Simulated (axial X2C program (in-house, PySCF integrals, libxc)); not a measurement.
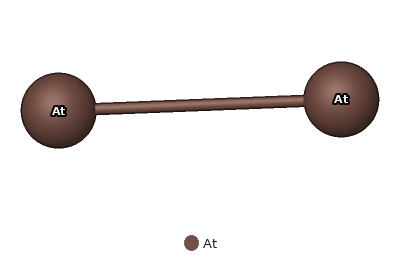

Figure 1. The molecule at the reference distance of 2.994 Å.

Run report: At₂, relativistic diatomic calculation

- system: At₂, single determinant with Ω = 1 (not the lowest found).
- method: PBE0, two-component X2C with atomic mean-field Coulomb and Gaunt terms, At dyall-cv3z (cores contracted) (axial X2C program (in-house, PySCF integrals, libxc))

**Input file**
```
{"zs": [85, 85], "q": 0, "bas": ["dyall-cv3z", "dyall-cv3z"], "levels": ["PBE0", "HF", "PBE", "B97-3", "PW91"], "cc": true, "r0": 2.94, "thr": -2.0, "nmax": 140}
```

The line is the task of a batch: nuclear charges, charge, bases, the levels to run, a first guess of the distance and further settings. This report covers PBE0 with spin-orbit coupling. The log is that of the reference distance 2.994 Å.

Hardware: 2 threads of AMD EPYC (Zen 5), 128 GiB of memory available, shared host.

Launched within a batch (the task file carries these settings):
```bash
python <driver script> task.json out
```

**The program's output**
```
two-component X2C + atomic mean field  PBE0
basis functions 296  fitting functions 1638  grid points 5804
iter        total energy     max residual
   1     -45769.177077272     1.50e+01
   2     -45769.438493685     2.80e-03
   3     -45769.438525874     1.88e-03
   4     -45769.438619585     2.45e-04
   5     -45769.438620961     5.79e-05
   6     -45769.438621073     1.76e-05
   7     -45769.438621079     5.88e-06
   8     -45769.438621081     1.00e-06
converged
one-electron -64965.42120934  Coulomb 18807.22765908  exact exchange -207.39468203  xc functional -634.89814162  nuclear repulsion 1276.98909449  atomic mean-field constant -45.94134166
```

**The points of the curve**

```csv
R (Å),E (hartree),"dipole (D; origin at the first atom, positive when the second is positive)",highest filled (eV),lowest empty (eV)
2.605,−45769.385001,0.00,−4.28,−4.22
2.724,−45769.410860,0.00,−4.67,−4.32
2.814,−45769.423850,0.00,−4.93,−4.40
2.904,−45769.432760,0.00,−5.17,−4.47
2.994,−45769.438621,0.00,−5.38,−4.54
3.099,−45769.442590,0.00,−5.59,−4.62
3.204,−45769.444345,0.00,−5.78,−4.68
3.338,−45769.444385,0.00,−5.98,−4.77
3.503,−45769.442383,0.00,−6.18,−4.85
```

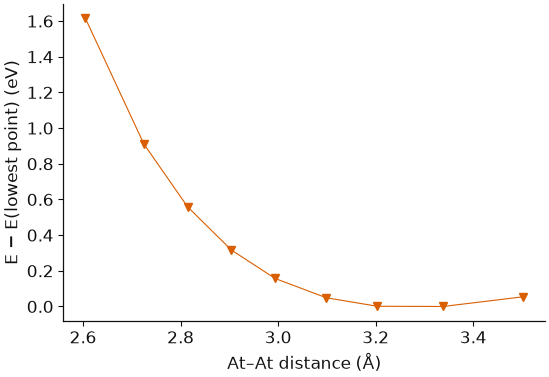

Figure 2. Energy at 9 bond lengths, for one set of occupations held fixed; the line joins the points. A polynomial of degree 4 through 6 points gives rₑ = 3.271 Å, ωₑ = 87.89 cm⁻¹, ωₑxₑ = 0.24 cm⁻¹ and Bₑ = 0.01501 cm⁻¹. The minimum lies 0.21 eV below At + At, each computed as one determinant at the same level.

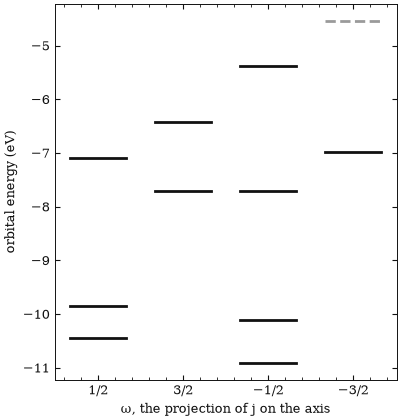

Figure 3. Orbital energies near the frontier at 2.99 Å, filled (solid) and empty (dashed). The highest filled spinor (−1/2; 44 % At p, 44 % At p) lies at −5.38 eV, the lowest empty one (−3/2; 49 % At p, 49 % At p) at −4.54 eV.

**Key numbers**

```tsv
quantity	value
outcome	converged
bond length rₑ	3.271 Å
ωₑ	87.89 cm⁻¹
energy at the minimum	−45769.44461 hartree
depth below the fragments	0.21 eV
wall time	8.9 s (CPU time 18 s)
```
